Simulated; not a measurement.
Run report: ZnCd3S4, single-point calculation

The run: single-point calculation of ZnCd3S4 (Amm2, 8 atoms in the cell). Method and program: DFT PBE, scalar-relativistic, plane waves, PAW, no spin polarisation.

The structure was made by a generator, so it may or may not be a known phase. Figures and captions count atoms from 1; the log counts them from 0 in places.

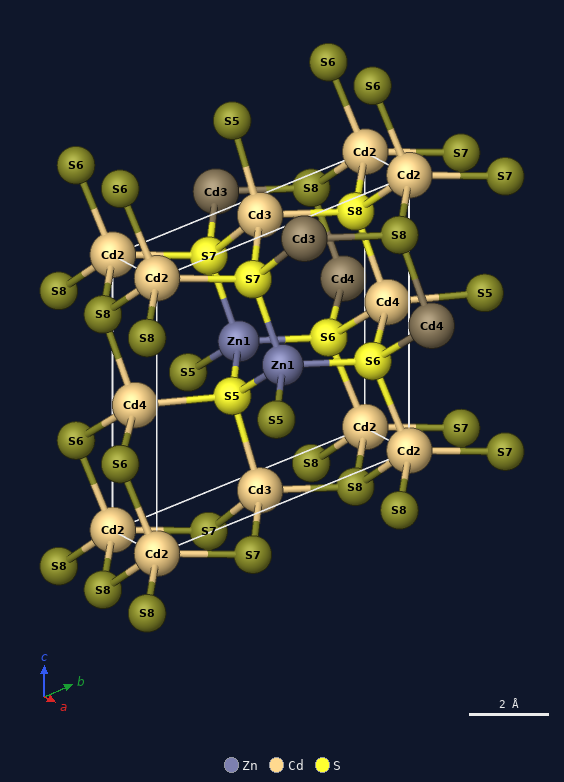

**Figure 1.** The structure as given in the input (ball-and-stick view of the cell of the calculation, seen slightly off an axis; neighbours outside the cell are drawn fainter; atoms are numbered from 1 in the order of the input). An atom can appear more than once, as a periodic image.

### The input
```yaml
crystal:
  lattice:
    - [4.0963099, 0.0, 0.0]
    - [0.0, 4.1090829, 5.8154348]
    - [0.0, -4.1090829, 5.8154348]
  atoms:
    - { symbol: Zn, position: [0.0, 0.500097, 0.500097] }
    - { symbol: Cd, position: [0.0, 0.001543, 0.001543] }
    - { symbol: Cd, position: [0.5, 0.497557, 0.002467] }
    - { symbol: Cd, position: [0.5, 0.002467, 0.497557] }
    - { symbol: S, position: [0.5, 0.386903, 0.386903] }
    - { symbol: S, position: [0.0, 0.855617, 0.381093] }
    - { symbol: S, position: [0.0, 0.381093, 0.855617] }
    - { symbol: S, position: [0.5, 0.874723, 0.874723] }
basis:
  ecutwfc: 420
kpoints:
  mp_grid: { grid: [8, 4, 4] }
hamiltonian:
  xc: pbe
scf:
  occupations: { method: gaussian, width: 0.02 }
output:
  forces: false
  stress: false
  eigenvalues: true
  eigenstates:
    kpoints:
      - [0.0, 0.0, 0.0]
      - [0.013038959, 0.0, 0.0]
      - [-0.013038959, 0.0, 0.0]
      - [0.0, 0.013079617, -0.013079617]
      - [0.0, -0.013079617, 0.013079617]
      - [0.0, 0.018511104, 0.018511104]
      - [0.0, -0.018511104, -0.018511104]
      - [0.009219937, 0.009248686, -0.009248686]
      - [-0.009219937, -0.009248686, 0.009248686]
      - [0.009219937, 0.013089327, 0.013089327]
      - [-0.009219937, -0.013089327, -0.013089327]
      - [0.0, 0.022338013, 0.003840641]
      - [0.0, -0.022338013, -0.003840641]
      - [0.007528047, 0.018238911, 0.00313587]
      - [-0.007528047, -0.018238911, -0.00313587]
      - [0.0, 0.0, 0.0]
      - [0.013038959, 0.0, 0.0]
      - [-0.013038959, 0.0, 0.0]
      - [0.0, 0.013079617, -0.013079617]
      - [0.0, -0.013079617, 0.013079617]
      - [0.0, 0.018511104, 0.018511104]
      - [0.0, -0.018511104, -0.018511104]
      - [0.009219937, 0.009248686, -0.009248686]
      - [-0.009219937, -0.009248686, 0.009248686]
      - [0.009219937, 0.013089327, 0.013089327]
      - [-0.009219937, -0.013089327, -0.013089327]
      - [0.0, 0.022338013, 0.003840641]
      - [0.0, -0.022338013, -0.003840641]
      - [0.007528047, 0.018238911, 0.00313587]
      - [-0.007528047, -0.018238911, -0.00313587]
    e_range: [-2.633816, 2.633816]
checkpoint:
  read: start.run
  write: ck
  compress: false
  write_wavefunctions: false
  write_every: 100000
```

Hardware: 4 threads of Arm Neoverse V1, 24 GiB of memory available, shared host.

Run as:
```bash
dft run input.yaml --threads 4 --pin off --max-ram 8192MiB --backend cpu --events-out ev --progress --plain --runs-dir out
```

### The program's output
```
Warning: checkpoint.read: basis.xc_grid differs: saved 2, current 1 (points along each axis for each point of the dense box; where the key is left out runs that use forces, runs that use the stress, dielectric runs by a finite field, finite-displacement phonons, runs of phonons.displacement_patterns under a GGA or a meta-GGA, phonons by method: dfpt, dielectric runs by the response, runs on support functions, runs on PAW files under a meta-GGA or a hybrid on one, runs at kind: all_electron or under a hybrid on a GGA, runs under a text's formulas of a gradient, and runs on PAW files that evaluate rPW86 or Becke's exchange or LYP's correlation can take a finer level, which can go by the root key accuracy; a number is taken as typed: the saved number, typed, holds this deck to the state's level, where the deck is accepted there); the SCF iterates at this deck's level from the saved density; a trajectory continued from that state goes on on another energy surface; basis.xc_grid: 2, typed and accepted, keeps it on the saved one
Engine: dft, aarch64-unknown-linux-gnu
Pseudopotentials: kind: paw
Pseudopotential: Zn, paw, valence charge 12, recommended cutoff 420 eV (normal), Zn.paw
Pseudopotential: Cd, paw, valence charge 20, recommended cutoff 420 eV (normal), Cd.paw
Pseudopotential: S, paw, valence charge 6, recommended cutoff 420 eV (normal), S.paw
Functional definition: PBE
  parameter kappa = 0.804
  parameter beta = 0.06672455060314922
  exchange = pbe_x(kappa = kappa, mu = beta*pi^2/3)
  correlation = pbe_c(beta = beta)
Crystal: 8 atoms, lattice volume = 195.772 Å³
Basis set: ecut = 420 eV, 3835 PW (Γ)
Bands: 58, of which v1, the nominal top of the filled ones, is band 48 counted from 1 (47 counted from 0)
Symmetry: 4 space group operations
Space group: Amm2 (ITA 38), of the structure as read, at distance tolerance 5.8e-5 Å
k-points: 35 of 128 (time reversal used)
Non-local potential: Zn, projectors of the file, l = 0: 2, l = 1: 2, l = 2: 3, l = 3: 1
Non-local potential: Cd, projectors of the file, l = 0: 3, l = 1: 2, l = 2: 2, l = 3: 1
Non-local potential: S, projectors of the file, l = 0: 2, l = 1: 2, l = 2: 2
PAW form: soft (Blöchl's): semilocal exchange-correlation on the pseudo side does not see the compensation charge
PAW one-centre angular grid: Zn, 590 points (default); XC on 64 Gauss nodes
PAW one-centre angular grid: Cd, 590 points (default); XC on 64 Gauss nodes
PAW one-centre angular grid: S, 110 points (default); XC on 64 Gauss nodes
Initial density: read from a saved state, or passed on in memory by an earlier SCF of this step, an earlier step, the calling program or the single point that the run made first
Initial wavefunctions: pseudopotential atomic-orbital guess
Functional: x = pbe(κ = 0.804, μ = 0.2195149727645171), c = pbe(β = 0.06672455060314922)
iter 1 solved again at ethr=1.05e-7 eV; its pass at ethr=3.10e-3 eV (dr2=1.01e-4 eV) is discarded
SCF iter   1: F=—  HF=-31696.070909 eV  |F-HF|=—  |Δ(HF+E_count)|=         —  Δρ=4.67e-6  dr2=4.85e-8  ethr=1.05e-7  ⟨swp⟩=3.3  Hψ=13621  notcnv=0
preconditioner: auto → Resta (q_TF=auto, 2.423 Å⁻¹)  ε∞=5.2  [insulator: Δε(μ)=1.134 eV  Ē_g=11.046 eV  σ=0.020 eV  W_gap=1.00  n_scr=56 (ndim 8)  ℏωp=22.5 eV  f_vac=0.116  D(μ)=0.00/eV (n_scr^D=0)  ε∞_Penn≈5.2]
SCF iter   2: F=—  HF=-31696.070915 eV  |F-HF|=—  |Δ(HF+E_count)|=   5.95e-6  Δρ=2.49e-6  dr2=1.89e-8  ethr=5.05e-11  ⟨swp⟩=5.3  Hψ=6081  notcnv=0
SCF iter   3: F=-31696.070915 eV  HF=-31696.070915 eV  |F-HF|=1.40e-9  |Δ(HF+E_count)|=   3.07e-8  Δρ=2.06e-6  dr2=7.96e-9  ethr=1.97e-11  ⟨swp⟩=1.0  Hψ=5156  notcnv=0
SCF 1 converged in 3 iterations: F = -31696.070915 eV  dr2 = 7.96e-9
  greatest PAW one-centre occupation: 1.000 electrons in one spin orbital (limit 2), on the Cd atom at site 1 (counted from 0), in its partial waves of l = 0
NSCF: frozen V_eff on 30 k-points
SCF converged after 3 iterations
Free energy (F): -31696.070915 eV
Harris-Foulkes:  -31696.070915 eV  (|F-HF|=1.40e-9)
Internal energy: -31696.070915 eV  (E = F + TS)
E sigma→0 (E₀):  -31696.070915 eV
Fermi energy:    6.747931 eV
--- Per-component energies (eV) ---
  E_band       = -1557.667400
  E_kinetic    = 2070.072980
  E_local      = -14379.892829  (includes V_loc(G=0)·N_el)
  E_nonlocal   = 830.109057
  E_hartree    = 6513.357871
  E_xc         = -1054.026457
  E_vxc        = -1064.111800  (∫ρ·V_xc dr)
  E_paw        = -16481.122716  (= ΣΔE_a)
  E_vpaw       = -2040.560418  (= ΣTr[D̂ρ^β])
  E_aug_tail   = -0.000303  (compensation charges beyond the density's cutoff)
  E_ewald      = -9194.568517
  E_smearing   = -0.000000  (= −TS)
  E_closure    = -0.000000  (closes the sum)
  Σ components = -31696.070915   (vs F -31696.070915, Δ=0.00e0)
--- Band table (eV; the first three rows and the last of 35) ---
  k-point 0: bands = ["-95.1083", "-95.1083", "-95.0532", "-56.1852", "-56.1850", "-56.1849", "-56.1849", "-56.1702", "-56.1702", "-56.1345", "-56.1236", "-56.1186", "-6.1526", "-5.6595", "-5.6213", "-5.4781", "-1.4280", "-1.4210", "-1.4161", "-1.3247", "-1.2544", "-1.2289", "-1.2230", "-1.0892", "-1.0203", "-1.0153", "-0.9984", "-0.9638", "-0.9331", "-0.9177", "-0.6243", "0.2017", "0.3403", "0.3588", "0.4043", "0.4347", "1.6455", "1.8705", "2.2684", "4.2965", "4.3199", "5.3417", "5.3946", "5.4000", "5.5467", "6.1347", "6.1389", "6.1810", "7.3148", "9.1105", "9.1786", "9.7523", "10.3657", "12.5505", "12.5767", "12.5850", "13.0605", "13.1706"]
  k-point 1: bands = ["-95.1083", "-95.1083", "-95.0532", "-56.1852", "-56.1850", "-56.1849", "-56.1849", "-56.1702", "-56.1702", "-56.1345", "-56.1236", "-56.1186", "-6.0873", "-5.7192", "-5.6120", "-5.5006", "-1.4119", "-1.4114", "-1.3876", "-1.3196", "-1.2748", "-1.2344", "-1.2048", "-1.1028", "-1.0305", "-1.0237", "-1.0158", "-1.0053", "-0.9456", "-0.9414", "-0.7038", "0.1975", "0.2817", "0.3532", "0.3874", "0.4329", "1.8879", "2.3049", "2.4799", "4.1174", "4.4318", "4.8655", "5.1740", "5.2392", "5.4868", "5.5701", "6.0405", "6.0703", "8.1441", "9.1460", "9.7016", "10.1247", "10.6873", "12.2415", "12.5205", "12.7671", "12.7743", "13.2703"]
  k-point 2: bands = ["-95.1083", "-95.1083", "-95.0532", "-56.1851", "-56.1850", "-56.1850", "-56.1849", "-56.1702", "-56.1702", "-56.1345", "-56.1236", "-56.1186", "-5.9718", "-5.8375", "-5.5807", "-5.5368", "-1.4027", "-1.3949", "-1.3099", "-1.3072", "-1.2932", "-1.2454", "-1.2440", "-1.1416", "-1.0736", "-1.0404", "-1.0268", "-1.0179", "-0.9521", "-0.9485", "-0.7539", "0.1932", "0.2396", "0.3587", "0.3741", "0.4312", "2.1559", "2.4476", "3.5372", "3.7130", "4.2177", "4.2592", "4.6669", "4.9896", "5.6385", "5.7192", "5.8750", "5.8827", "8.7730", "9.1129", "10.1648", "10.5409", "11.4646", "11.7858", "12.0786", "12.9058", "12.9544", "12.9741"]
  k-point 34: bands = ["-95.1083", "-95.1083", "-95.0532", "-56.1853", "-56.1853", "-56.1852", "-56.1849", "-56.1702", "-56.1701", "-56.1345", "-56.1240", "-56.1186", "-5.6883", "-5.6174", "-5.4910", "-5.4820", "-1.3473", "-1.3240", "-1.2889", "-1.2321", "-1.2226", "-1.1687", "-1.1178", "-1.0436", "-1.0310", "-0.9533", "-0.9434", "-0.9365", "-0.8235", "-0.7894", "-0.5978", "0.3179", "0.3449", "0.3661", "0.4188", "0.4928", "1.5979", "1.8804", "2.1527", "2.4165", "4.2587", "4.3155", "4.3386", "4.4047", "5.3194", "5.4363", "5.4807", "5.5263", "9.0769", "9.0875", "9.7475", "9.7541", "10.2272", "10.5180", "12.9104", "13.1324", "13.1726", "13.2532"]
```

### Summary

| quantity | value |
| --- | --- |
| outcome | converged |
| space group (tolerance 0.01 Å) | Amm2 (38) |
| electrons treated | 96 |
| free energy | −31696.0709 eV |
| Fermi energy | 6.748 eV |
| gap on the k-point mesh | 1.13 eV |
| wall time | 17 s (CPU time 68 s) |
| peak memory | 0.67 GiB |
